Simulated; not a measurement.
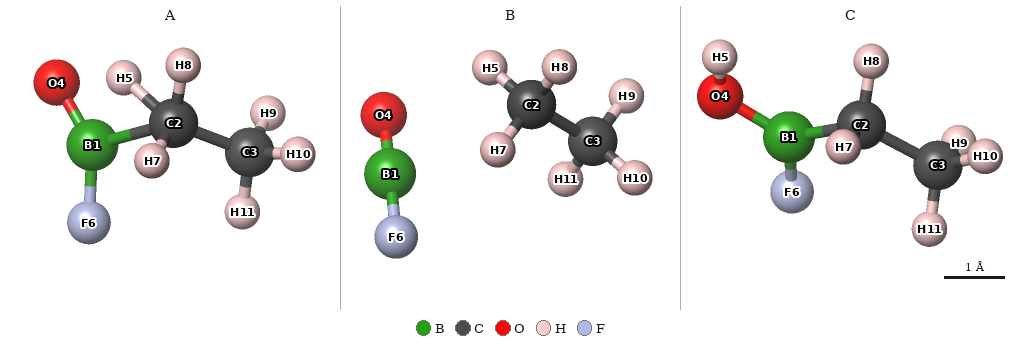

Three geometries of C2H6BFO: a saddle point and the two minima that it joins, in shuffled order. The picture is a ball-and-stick view, seen from a free direction. Sticks join atoms that are closer than about 1.2 times the sum of their covalent radii (a little more with hydrogen).

Stationary points at PBE0-D4/def2-TZVP, single-point energies with CCSD(T)/CBS (def2-TZVPP where no basis is named). The energies are electronic, without zero-point or thermal terms, and both ends are the minima reached downhill from the saddle, with any fragments still in contact. CCSD(T)/CBS stands for a frozen-core estimate: MP2 correlation extrapolated from def2-TZVPP and def2-QZVPP, CCSD(T) minus MP2 from the smaller set.

### Identify the saddle point and describe the reaction.

Frame A is the saddle point. Counted by bonded pieces, C holds C₂H₆BFO and B holds BOF + C₂H₆. From C over the saddle to B, a bond forms: C2–H5 (2.66 → 1.32 → 1.09 Å). Bonds break: B1–C2 (1.57 → 1.82 → 3.35 Å), O4–H5 (0.96 → 1.42 → 2.92 Å). The saddle has one imaginary mode, 1309i cm⁻¹. With CCSD(T)/CBS the barrier is 280.1 kJ/mol from C and 172.3 kJ/mol from B, and B lies 107.8 kJ/mol above C.

Cost: 3 of the runs behind this (PBE0-D4/def2-TZVP vibrational analysis; inputs of 11 atoms) took 99 s to 1.8 min of wall time each, on 4 threads of Arm Neoverse V2. Launch command: `dft run in.yaml --threads 4 --pin off --events-out ev --progress --plain --max-ram 9574MiB`. The hosts were shared, and the program was a development build.
